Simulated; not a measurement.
## How many bands does the GW gap of Ga3As2P (zincblende [001] superlattice) need?

Wanted: a G0W0 gap for Ga3As2P (zincblende [001] superlattice) that is converged in bands and cutoff, or an estimate of the limit.

Program: an electronic-structure code. Level of theory: G0W0 on PBEsol, plane waves, PAW; PAW set soft_1. Results are calculated unless marked as measured.

### 1. Starting point

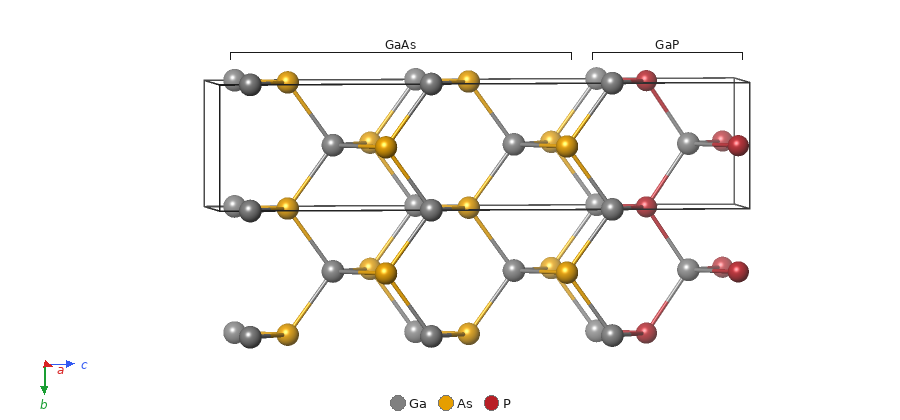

The starting structure, seen from the side, with the c axis across the page (gallium grey, arsenic orange, phosphorus red). 1×2×1 cells are drawn. Some periodic images of atoms are drawn too.

The cell holds 12 atoms: 6 Ga, 4 As and 2 P. Cell: a = 3.953 Å, b = 3.953 Å, c = 16.719 Å, α = 90.0°, β = 90.0°, γ = 90.0°. It derives from GaAs. Regions: GaAs, 8 atoms (4 Ga and 4 As); GaP, 4 atoms (2 Ga and 2 P). The structure's axis is c.

The structure was relaxed with PBEsol. The runs that relaxed it are not among those shown.

### 2. 275 empty bands, screening to 60 eV

G0W0 replaces the xc potential by the self-energy, built once from these orbitals. Only a window of levels is corrected, while the sums run over the empty bands that the input names. This step takes PAW set soft_1 files.

input.yaml reads:

```yaml
crystal:
  lattice:
    - [3.9526667531, 0.0, 0.0]
    - [0.0, 3.9526667531, 0.0]
    - [0.0, 0.0, 16.7187632196]
  atoms:
    - { symbol: Ga, position: [0.0, 0.0, 0.0395351084] }
    - { symbol: As, position: [0.5, 0.0, 0.1249220021] }
    - { symbol: Ga, position: [0.5, 0.5, 0.2101910291] }
    - { symbol: As, position: [0.0, 0.5, 0.2956087313] }
    - { symbol: Ga, position: [0.0, 0.0, 0.381024283] }
    - { symbol: As, position: [0.5, 0.0, 0.4664398346] }
    - { symbol: Ga, position: [0.5, 0.5, 0.5518575369] }
    - { symbol: As, position: [0.0, 0.5, 0.6371265638] }
    - { symbol: Ga, position: [0.0, 0.0, 0.7225134575] }
    - { symbol: P, position: [0.5, 0.0, 0.8017342396] }
    - { symbol: Ga, position: [0.5, 0.5, 0.881024283] }
    - { symbol: P, position: [0.0, 0.5, 0.9603143264] }
kpoints:
  mp_grid: { grid: [4, 4, 2] }
hamiltonian:
  xc: pbesol
  pseudopotentials: { kind: paw, paw: { folder: soft_1 }, xc_functional: pbe }
scf:
  occupations: { method: fixed }
gw:
  n_empty_bands: 275
  ecut_chi: 60
  qp_bands: [v4, c4]
  qp_kpoints: band_edges
  screening: { model: contour_deformation }
```

Launch:

```bash
> dft run input.yaml --threads 2 --pin off --max-ram 73728MiB --backend cuda --events-out ev --progress --plain --runs-dir out --devices 1 --max-vram 13GiB
```

Numbers of over 12 decimals in the logs are rounded to 6 here.

Log:

```text
GPUs: using 1 of 1 available (devices: 1).
Engine: dft, x86_64-unknown-linux-gnu
Pseudopotentials: kind: paw
Pseudopotential: Ga, paw, valence charge 13, recommended cutoff 420 eV (normal), soft_1/Ga.paw
Pseudopotential: As, paw, valence charge 15, recommended cutoff 420 eV (normal), soft_1/As.paw
Pseudopotential: P, paw, valence charge 5, recommended cutoff 420 eV (normal), soft_1/P.paw
Functional definition: PBEsol
  exchange = pbesol_x
  correlation = pbesol_c
device memory: the entry about to start is reckoned to put 3.3 GiB on a device that reports 32.2 GiB free (of which the cap on the GPU budget leaves the run 13.0 GiB)
GPU FFT provider: cuFFT
GPU libraries: cuBLAS 13.8.2, cuFFT 12.4.0, cuSOLVER 12.3.4
Crystal: 12 atoms, lattice volume = 261.207 Å³
Basis set: ecut = 420 eV, 5143 PW (Γ)
Bands: 89, of which v1, the nominal top of the filled ones, is band 74 counted from 1 (73 counted from 0)
Symmetry: 8 space group operations
Space group: P-4m2 (ITA 115), of the structure as read, at distance tolerance 6.4e-5 Å
k-points: 12 of 32
Non-local potential: Ga, projectors of the file, l = 0: 2, l = 1: 2, l = 2: 3, l = 3: 1
Non-local potential: As, projectors of the file, l = 0: 2, l = 1: 2, l = 2: 3, l = 3: 1
Non-local potential: P, projectors of the file, l = 0: 2, l = 1: 2, l = 2: 1
PAW form: soft (Blöchl's): semilocal exchange-correlation on the pseudo side does not see the compensation charge
PAW frozen core: Ga, regenerated for the run's functional, and the local potential with it (the file was generated under x = pbe(κ = 0.804, μ = 0.219515), c = pbe(β = 0.066725))
PAW frozen core: As, regenerated for the run's functional, and the local potential with it (the file was generated under x = pbe(κ = 0.804, μ = 0.219515), c = pbe(β = 0.066725))
PAW frozen core: P, regenerated for the run's functional, and the local potential with it (the file was generated under x = pbe(κ = 0.804, μ = 0.219515), c = pbe(β = 0.066725))
PAW one-centre angular grid: Ga, 590 points (default); XC on 64 Gauss nodes
PAW one-centre angular grid: As, 590 points (default); XC on 64 Gauss nodes
PAW one-centre angular grid: P, 110 points (default); XC on 64 Gauss nodes
Initial density: superposition of atomic densities (chi_scale 0.1, normalization cell, long waves kept (reshape's long-wave potential 0.59 eV rms))
Initial wavefunctions: pseudopotential atomic-orbital guess
GPU buffer pool allocated for 87480 grid points (all kernels)
GPU transforms: local potential and band sums: pruned to the plane-wave sphere, on 27×27×120
Functional: x = pbesol(κ = 0.804, μ = 0.123457), c = pbesol(β = 0.046)
SCF iter   1: F=—  HF=-43196.361260 eV  |F-HF|=—  |Δ(HF+E_count)|=         —  Δρ=4.49e-2  dr2=6.34e0  ethr=3.10e-3  ⟨swp⟩=5.0  Hψ=3434  notcnv=0  defer=142
preconditioner: auto → Resta (q_TF=auto, 2.482 Å⁻¹)  ε∞=3.8  [insulator: Δε(μ)=0.299 eV  Ē_g=14.298 eV  n_scr=76 (ndim 8)  ℏωp=23.9 eV  f_vac=0.000  ε∞_Penn≈3.8]
SCF iter   2: F=—  HF=-43195.467860 eV  |F-HF|=—  |Δ(HF+E_count)|=   8.93e-1  Δρ=2.50e-2  dr2=1.26e0  ethr=3.10e-3  ⟨swp⟩=2.2  Hψ=1316  notcnv=0  defer=131
SCF iter   3: F=—  HF=-43195.251450 eV  |F-HF|=—  |Δ(HF+E_count)|=   2.16e-1  Δρ=1.13e-2  dr2=3.30e-1  ethr=8.50e-4  ⟨swp⟩=2.0  Hψ=1269  notcnv=0  defer=152
SCF iter   4: F=—  HF=-43195.192868 eV  |F-HF|=—  |Δ(HF+E_count)|=   5.86e-2  Δρ=2.07e-3  dr2=1.46e-2  ethr=2.23e-4  ⟨swp⟩=3.4  Hψ=1890  notcnv=0  defer=153
SCF iter   5: F=—  HF=-43195.193515 eV  |F-HF|=—  |Δ(HF+E_count)|=   6.46e-4  Δρ=1.09e-3  dr2=3.25e-3  ethr=9.87e-6  ⟨swp⟩=3.0  Hψ=1875  notcnv=0  defer=156
SCF iter   6: F=—  HF=-43195.193454 eV  |F-HF|=—  |Δ(HF+E_count)|=   6.10e-5  Δρ=4.47e-4  dr2=7.44e-4  ethr=2.20e-6  ⟨swp⟩=2.0  Hψ=1637  notcnv=0  defer=156
SCF iter   7: F=—  HF=-43195.193700 eV  |F-HF|=—  |Δ(HF+E_count)|=   2.46e-4  Δρ=1.13e-4  dr2=5.24e-5  ethr=5.03e-7  ⟨swp⟩=2.0  Hψ=1869  notcnv=0  defer=156
SCF iter   8: F=—  HF=-43195.193744 eV  |F-HF|=—  |Δ(HF+E_count)|=   4.36e-5  Δρ=4.16e-5  dr2=4.12e-6  ethr=3.54e-8  ⟨swp⟩=2.0  Hψ=1908  notcnv=0  defer=150
SCF iter   9: F=—  HF=-43195.193753 eV  |F-HF|=—  |Δ(HF+E_count)|=   9.13e-6  Δρ=1.17e-5  dr2=3.05e-7  ethr=2.78e-9  ⟨swp⟩=2.0  Hψ=1853  notcnv=0  defer=150
SCF iter  10: F=-43195.193753 eV  HF=-43195.193753 eV  |F-HF|=1.93e-8  |Δ(HF+E_count)|=   4.67e-7  Δρ=3.36e-6  dr2=2.96e-8  ethr=6.76e-11  ⟨swp⟩=12.8  Hψ=5215  notcnv=0
SCF 1 converged in 10 iterations: F = -43195.193753 eV  dr2 = 2.96e-8
  greatest PAW one-centre occupation: 0.999 electrons in one spin orbital (limit 2), on the As atom at site 3 (counted from 0), in its partial waves of l = 2
device memory: the entry about to start is reckoned to put 3.9 GiB (of the 4.0 GiB reckoned in all, the device holds 0.1 GiB already) on a device that reports 32.2 GiB free (of which the cap on the GPU budget leaves the run 12.9 GiB)
NSCF: frozen V_eff on 12 k-points
the band table was solved once the SCF had ended and its energy, with any forces and stress, was formed, with the checks that follow a solve (4155 applications of the Hamiltonian). They found nothing against the state; the energy, forces and stress were not computed again (output.eigenvalues in the input reference)
device memory: the entry about to start is reckoned to put 4.2 GiB on a device that reports 32.4 GiB free (of which the cap on the GPU budget leaves the run 13.0 GiB)
NSCF: frozen V_eff on 12 k-points
G₀W₀ screening: q 1/12
[... further progress lines ...]
SCF converged after 10 iterations
Free energy (F): -43195.193753 eV
Harris-Foulkes:  -43195.193753 eV  (|F-HF|=1.93e-8)
Internal energy: -43195.193753 eV  (E = F + TS)
E sigma→0 (E₀):  -43195.193753 eV
Fermi energy:    7.614773 eV
--- Per-component energies (eV) ---
  E_band       = -1414.192982
  E_kinetic    = 1201.710415
  E_local      = -20139.331540  (includes V_loc(G=0)·N_el)
  E_nonlocal   = -2054.076387
  E_hartree    = 11623.059247
  E_xc         = -801.816104
  E_vxc        = -754.245739  (∫ρ·V_xc dr)
  E_paw        = -20685.286745  (= ΣΔE_a)
  E_vpaw       = -2914.347774  (= ΣTr[D̂ρ^β])
  E_aug_tail   = -0.001227  (compensation charges beyond the density's cutoff)
  E_ewald      = -12348.587199
  E_core_change = 9.135788  (= ΣΔE_core)
  E_smearing   = -0.000000  (= −TS)
  E_closure    = 0.000000  (closes the sum)
  Σ components = -43195.193753   (vs F -43195.193753, Δ=0.00e0)
--- Band table (eV; the first three rows and the last of 12) ---
  k-point 0: bands = [... 70 lower, 6.6516, 7.5709, 7.6148, 7.6148, 8.4309, 8.8147, 8.8724, 9.1653, ... 11 higher]
  k-point 1: bands = [... 70 lower, 7.1373, 7.1373, 7.3856, 7.3856, 8.7684, 8.8563, 9.3529, 9.4134, ... 11 higher]
  k-point 2: bands = [... 70 lower, 6.7412, 6.7582, 6.7784, 7.3595, 9.2079, 9.2730, 9.4299, 9.9121, ... 11 higher]
  k-point 11: bands = [... 70 lower, 4.6353, 4.6679, 4.7111, 4.7111, 9.4406, 9.4406, 9.5921, 9.5921, ... 11 higher]
--- G₀W₀: contour deformation, 7 samples at zero and on the imaginary axis and 1 off it, 32 q-points, 275 empty bands' worth ---
  eigenvalues of the whole cell's RPA ε∞ on this k-mesh (on a slab, of 1 + 4πα/V) = 19.4156, 25.0673, 25.0673; static W/v taken at q = 0 is 0.037213
  gw.qp_kpoints: band_edges: 8 of 12 stored k-points solved, in 1 pass; an edge of the gap read off the rows below is read off those points alone
    valence top: of the k-points left out ik 6 came nearest to being solved in a further pass, in band 74 (counted from 1, as in the quasiparticle table): it holds the edge there only if its correction is more favourable than any solved in that band by at least 1.183 eV; those differ by 0.128 eV
    conduction bottom: of the k-points left out ik 6 came nearest to being solved in a further pass, in band 75 (counted from 1, as in the quasiparticle table): it holds the edge there only if its correction is more favourable than any solved in that band by at least 0.635 eV; those differ by 0.565 eV
  `?` marks the rows in doubt; gw_qp.tsv's column doubts and the gw_qp event give each row's grounds
    ik  band        ε_KS         Σx   Σc(E_QP)       V_xc       Z   E_QP_lin       E_QP  E_QP is
     0    71      6.6516   -16.2366     1.7525   -14.3179  0.7568     6.4847     6.4854  root
     0    72      7.5709   -16.5444     1.0817   -15.3913  0.7676     7.4995     7.4996  root
     0    73      7.6148   -16.9793     1.4686   -15.4009  0.7657     7.5047     7.5050  root
     0    74      7.6148   -16.9793     1.4686   -15.4009  0.7657     7.5047     7.5050  root
     0    75      8.4309   -11.7772    -3.3140   -15.8671  0.7769     9.2638     9.2068  root ?
     0    76      8.8147    -7.6698    -3.7009   -11.7613  0.7734     9.2097     9.2052  root
     0    77      8.8724    -6.8264    -3.6900   -10.7601  0.7799     9.1177     9.1162  root
     0    78      9.1653    -7.3350    -3.6867   -11.3280  0.7789     9.4742     9.4716  root
     1    71      7.1373   -16.6597     1.6031   -14.9166  0.7598     6.9968     6.9973  root
     1    72      7.1373   -16.6597     1.6031   -14.9166  0.7598     6.9968     6.9973  root
     1    73      7.3856   -16.6218     1.4976   -15.0050  0.7649     7.2662     7.2665  root
     1    74      7.3856   -16.6218     1.4976   -15.0050  0.7649     7.2662     7.2665  root
     1    75      8.7684    -7.5660    -3.6764   -11.6025  0.7750     9.1322     9.1285  root
     1    76      8.8563    -6.9773    -3.6704   -10.9082  0.7796     9.1186     9.1168  root
     1    77      9.3529   -10.7492    -3.3652   -14.7143  0.7668     9.9676     9.9528  root
     1    78      9.4134    -7.1165    -3.7872   -11.1966  0.7771     9.7088     9.7064  root
     2    71      6.7412   -16.1366     1.4173   -14.6078  0.7612     6.6294     6.6297  root
     2    72      6.7582   -16.4202     1.7578   -14.5054  0.7582     6.6006     6.6012  root
     2    73      6.7784   -16.1151     1.4100   -14.5927  0.7618     6.6658     6.6661  root
     2    74      7.3595   -16.8457     1.5778   -15.1484  0.7636     7.2397     7.2400  root
     2    75      9.2079    -9.4271    -3.5548   -13.5351  0.7728     9.7725     9.7612  root
     2    76      9.2730    -9.6407    -3.5391   -13.7460  0.7732     9.8512     9.8391  root
     2    77      9.4299    -8.0332    -3.7492   -12.2030  0.7747     9.8561     9.8504  root
     2    78      9.9121    -8.3794    -3.8496   -12.6786  0.7698    10.3687    10.3617  root
     3    71      6.6832   -16.0162     1.4612   -14.4299  0.7598     6.5577     6.5580  root
[...]
11    71      4.6353   -15.5438     2.3464   -12.9485  0.7310     4.3844     4.3864  root
    11    72      4.6679   -15.5367     2.3316   -12.9559  0.7318     4.4167     4.4188  root
    11    73      4.7111   -15.3320     2.2535   -12.8407  0.7342     4.4714     4.4733  root
    11    74      4.7111   -15.3320     2.2535   -12.8407  0.7342     4.4714     4.4733  root
    11    75      9.4406    -7.2218    -3.6415   -11.1143  0.7798     9.6932     9.6916  root
    11    76      9.4406    -7.2218    -3.6415   -11.1143  0.7798     9.6932     9.6916  root
    11    77      9.5921    -7.1434    -3.6699   -11.0432  0.7798     9.8233     9.8219  root
    11    78      9.5921    -7.1434    -3.6699   -11.0432  0.7798     9.8233     9.8219  root
```

Run time: 18 s. Hardware: 1 × NVIDIA H100 80GB HBM3 (shared by 6 runs) with 2 threads of AMD EPYC 7R13 (Zen 3), shared host; peak memory 1.7 GiB; 20 s of CPU time.

Numbers from this step:

- bands summed: 349
- RPA ε∞ on this mesh (eigenvalues): 19.42, 25.07, 25.07
- plane waves in the screening matrix: 289
- q-points in the mesh: 32
- G0W0 gap on the mesh: 1.611 eV
- k of the valence top: 0, 0, 0
- k of the conduction bottom: 0, 0, 0
- starting gap on the mesh: 0.8161 eV
- Z at the valence top: 0.7657
- Z at the conduction bottom: 0.7799
- least direct G0W0 gap on the computed points: 1.611 eV

The gap on the mesh goes from 0.82 eV to 1.61 eV, a correction of +0.80 eV, though a band edge has moved to another state.

### 3. 1089 empty bands, screening to 150 eV

Bands and screening cutoff are moved together, since each hides the error of the other.

input.yaml, as its differences from that of step 2:

```diff
@@ -26,4 +26,4 @@
 gw:
-  n_empty_bands: 275
-  ecut_chi: 60
+  n_empty_bands: 1089
+  ecut_chi: 150.0
   qp_bands: [v4, c4]
```

Log:

```text
GPUs: using 1 of 1 available (devices: 1).
[...]
GPU FFT provider: cuFFT
GPU libraries: cuBLAS 13.8.2, cuFFT 12.4.0, cuSOLVER 12.3.4
Crystal: 12 atoms, lattice volume = 261.207 Å³
Basis set: ecut = 420 eV, 5143 PW (Γ)
Bands: 89, of which v1, the nominal top of the filled ones, is band 74 counted from 1 (73 counted from 0)
Symmetry: 8 space group operations
[...]
k-points: 12 of 32
[...]
GPU buffer pool allocated for 87480 grid points (all kernels)
[...]
SCF iter   1: F=—  HF=-43196.361260 eV  |F-HF|=—  |Δ(HF+E_count)|=         —  Δρ=4.49e-2  dr2=6.34e0  ethr=3.10e-3  ⟨swp⟩=5.0  Hψ=3434  notcnv=0  defer=142
[...]
SCF iter  10: F=-43195.193753 eV  HF=-43195.193753 eV  |F-HF|=1.93e-8  |Δ(HF+E_count)|=   4.67e-7  Δρ=3.36e-6  dr2=2.96e-8  ethr=6.76e-11  ⟨swp⟩=12.8  Hψ=5215  notcnv=0
SCF 1 converged in 10 iterations: F = -43195.193753 eV  dr2 = 2.96e-8
[...]
NSCF: frozen V_eff on 12 k-points
[...]
G₀W₀ screening: q 1/12
[... further progress lines ...]
SCF converged after 10 iterations
Free energy (F): -43195.193753 eV
[...]
Internal energy: -43195.193753 eV  (E = F + TS)
E sigma→0 (E₀):  -43195.193753 eV
Fermi energy:    7.614773 eV
[...]
--- Band table (eV; the first three rows and the last of 12) ---
  k-point 0: bands = [... 70 lower, 6.6516, 7.5709, 7.6148, 7.6148, 8.4309, 8.8147, 8.8724, 9.1653, ... 11 higher]
  k-point 1: bands = [... 70 lower, 7.1373, 7.1373, 7.3856, 7.3856, 8.7684, 8.8563, 9.3529, 9.4134, ... 11 higher]
  k-point 2: bands = [... 70 lower, 6.7412, 6.7582, 6.7784, 7.3595, 9.2079, 9.2730, 9.4299, 9.9121, ... 11 higher]
  k-point 11: bands = [... 70 lower, 4.6353, 4.6679, 4.7111, 4.7111, 9.4406, 9.4406, 9.5921, 9.5921, ... 11 higher]
[...]
bands read: the sum over 1163 bands ends inside a degenerate multiplet in 1 slot, whose members it reads at an even weight; the widest, k=0: bands 1163 to 1164 (counted from 1) at 1/2 each
[...]
0    71      6.6516   -16.2366     1.3900   -14.3179  0.7550     6.1124     6.1229  root
     0    72      7.5709   -16.5444     0.6788   -15.3913  0.7645     7.0903     7.0967  root
     0    73      7.6148   -16.9793     1.0665   -15.4009  0.7629     7.0944     7.1029  root
     0    74      7.6148   -16.9793     1.0665   -15.4009  0.7629     7.0944     7.1029  root
     0    75      8.4309   -11.7772    -3.7714   -15.8671  0.7753     8.7518     8.7495  root
     0    76      8.8147    -7.6698    -3.9610   -11.7613  0.7724     8.9455     8.9451  root
     0    77      8.8724    -6.8264    -3.8895   -10.7601  0.7795     8.9167     8.9166  root
     0    78      9.1653    -7.3350    -3.9162   -11.3280  0.7787     9.2423     9.2422  root
[...]
11    75      9.4406    -7.2218    -3.8570   -11.1143  0.7795     9.4761     9.4761  root
    11    76      9.4406    -7.2218    -3.8570   -11.1143  0.7795     9.4761     9.4761  root
    11    77      9.5921    -7.1434    -3.8767   -11.0432  0.7794     9.6150     9.6150  root
    11    78      9.5921    -7.1434    -3.8767   -11.0432  0.7794     9.6150     9.6150  root
```

Run time: 1.8 min. Hardware: 1 × NVIDIA H100 80GB HBM3 (shared by 6 runs) with 2 threads; peak memory 4.7 GiB.

This step gave:

```yaml
bands_summed: 1163
rpa_eps_infinity_on_this_mesh_eigenvalues: 19.46, 25.14, 25.14
plane_waves_in_the_screening_matrix: 1053
q_points_in_the_mesh: 32
g0w0_gap_on_the_mesh: 1.647 eV
k_of_the_valence_top: 0, 0, 0
k_of_the_conduction_bottom: 0, 0, 0
starting_gap_on_the_mesh: 0.8161 eV
z_at_the_valence_top: 0.7629
z_at_the_conduction_bottom: 0.7753
least_direct_g0w0_gap_on_the_computed_points: 1.647 eV
```

Against the run with 4×4×2 mesh, 275 empty bands, screening to 60 eV, PAW set soft_1 files, the gap moves by +0.04 eV.

### 4. Convergence and cost

Times are wall times on 1 × NVIDIA H100 80GB HBM3 (shared by 6 runs) with 2 threads of AMD EPYC 7R13 (Zen 3), shared host, good to a factor of about two.

```csv
mesh,files,frequency,bands summed,cutoff (eV),start (eV),G0W0 (eV),time,host memory (GiB)
4×4×2,PAW set soft_1,contour deformation,349,60,0.816,1.611,18 s,1.7
4×4×2,PAW set soft_1,contour deformation,1163,150,0.816,1.647,1.8 min,4.7
```

How the two edges are built up, in eV (the quasiparticle level is the starting level plus Σx plus Σc less Vxc):

```csv
run,edge,start,Σx,Σc,Vxc,Z,QP
349 bands,valence top,7.61,-16.98,1.47,-15.40,0.77,7.50
349 bands,conduction bottom,8.87,-6.83,-3.69,-10.76,0.78,9.12
1163 bands,valence top,7.61,-16.98,1.07,-15.40,0.76,7.10
1163 bands,conduction bottom,8.43,-11.78,-3.77,-15.87,0.78,8.75
```

 Where G0W0 reorders the edges (349 bands), the two states listed lie further apart at the start than the starting gap.

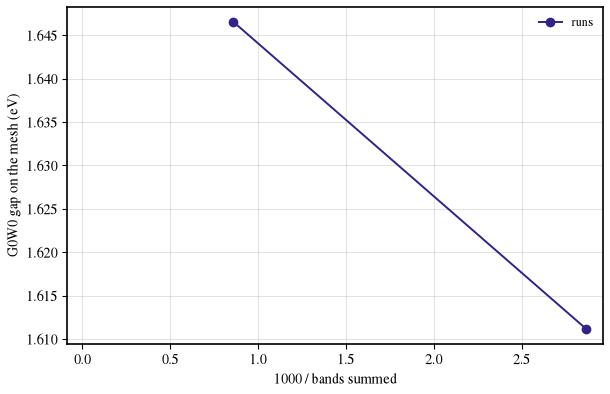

The gap against one over the number of bands.

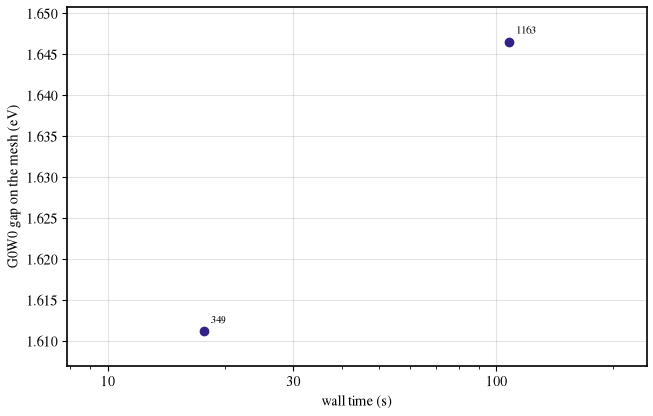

Result against wall time.

### 5. Results

```yaml
349_bands_60_ev: 1.611 eV
1163_bands_150_ev: 1.647 eV
mesh_and_start: 4×4×2, PBEsol
```

In words: From 349 to 1163 bands the gap moves by +0.04 eV while the time grows 6.1-fold. The states at the edges change along the series or lie close to crossing, so no limit is drawn from it. The 4×4×2 mesh is coarse for this cell (its supercell is 16 Å along the shortest edge). The RPA ε∞ on it, from the PBEsol start, is 19.46 and 25.14; such meshes misread the long-range screening, most where the gap is narrow. The many-body steps are scalar-relativistic: spin-orbit coupling is not in them.

[Paths, hosts, dates, memory and timing lines, banners, echoed tables and standing remarks are left out of the program output.]

[Logs are printed without paths, hosts, clocks, repeated set-up lines and the standing remarks that a program may print on its own settings, such as how far it seeks lower states.]

[Runs of the session that timed out or met a known fault of the program may be left out.]

[Cells called generated may have been cut or substituted from an entry of the Crystallography Open Database or the Materials Project.]

[Hosts, paths, dates, database ids (printed as entryN), source tags and the programs' standing remarks are cut or masked in the printed files.]
